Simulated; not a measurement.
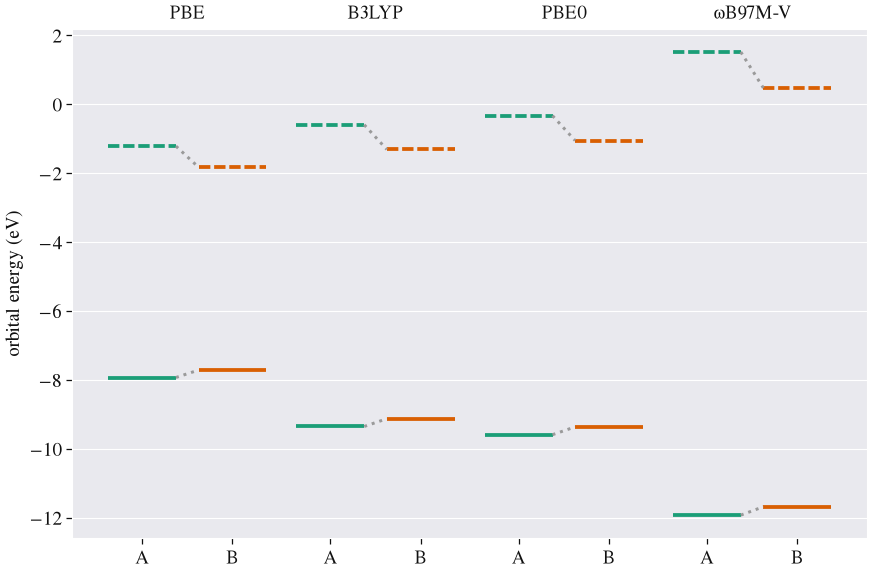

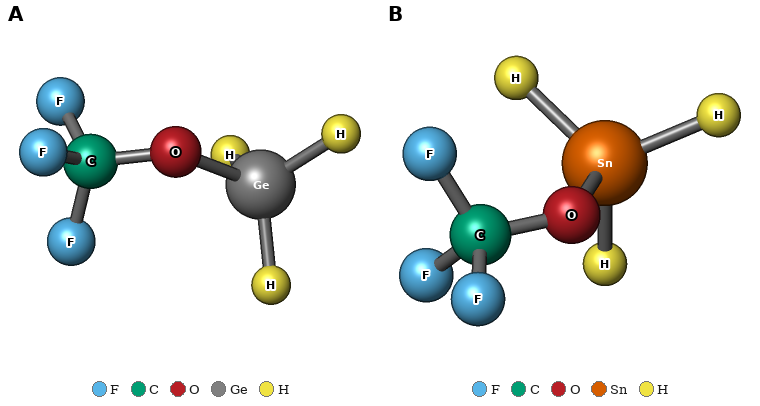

One change: A, CH₃F₃GeO (SMILES FC(F)(F)[O][GeH3]), becomes B, CH₃F₃OSn (SMILES FC(F)(F)[O][SnH3]). GeH₃ on O is replaced by SnH₃. HOMO (solid) and LUMO (dashed) computed in def2-TZVPP at PBE0-D4/def2-TZVP geometries, both minima by their frequencies, gas phase. Empty levels above zero depend strongly on the basis.

**What does the change do to HOMO and LUMO?**

PBE: the HOMO rises by 0.22 eV, the LUMO falls by 0.61 eV, and the separation goes from 6.72 to 5.89 eV. B3LYP: the HOMO rises by 0.22 eV, the LUMO falls by 0.72 eV, and the separation goes from 8.76 to 7.82 eV. PBE0: the HOMO rises by 0.23 eV, the LUMO falls by 0.72 eV, and the separation goes from 9.26 to 8.31 eV. ωB97M-V: the HOMO rises by 0.24 eV, the LUMO falls by 1.05 eV, and the separation goes from 13.45 to 12.16 eV.

**Do the functionals agree on the effect?**

They agree on the direction for both levels; the HOMO shift lies between 0.22 and 0.24 eV and the LUMO shift between −1.05 and −0.61 eV, while the separations themselves differ by up to 6.7 eV between functionals.

Known limits of this run: core potentials past krypton; spin-orbit coupling is left out, and with Sn it can shift these values.
